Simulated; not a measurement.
# Dielectric screening across 12 layers of LiH(110)

12 layers of LiH(110) in a weak electric field along the normal (PBEsol in the unnamed code), with the atoms held in place. The curve is the change of the local field over that of the applied one, averaged over planes and then over 1.4 Å along z; ticks mark the 12 atomic layers.

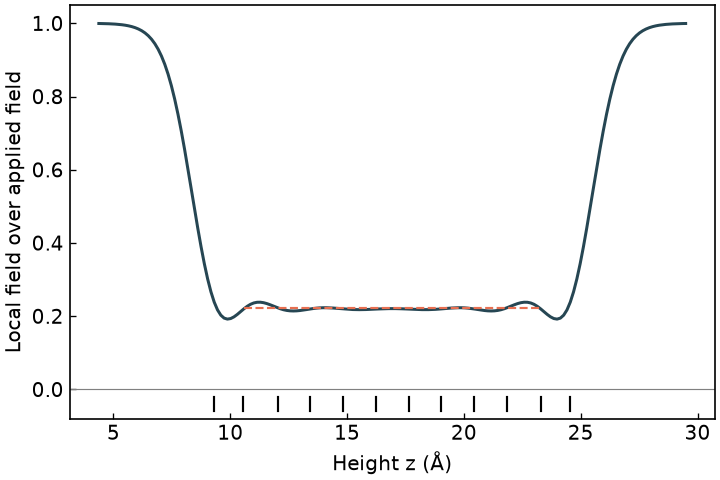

At the edges of the plot the field comes close to the applied one. In the middle it averages 0.22 of the applied field (dashed), whose inverse, about 4.5, is a rough figure for the permittivity of the interior across the layers, from the electrons alone since the atoms are held.

Values given without a source come from calculations.

Measured cost of this study's runs, whether or not they are used above (unnamed code, SCF, PBEsol, LiH, 24 atoms, k-mesh 10×6×1, cutoff 420 eV): 2 runs, 18 s each, on 4 threads of Arm Neoverse V1, shared host.
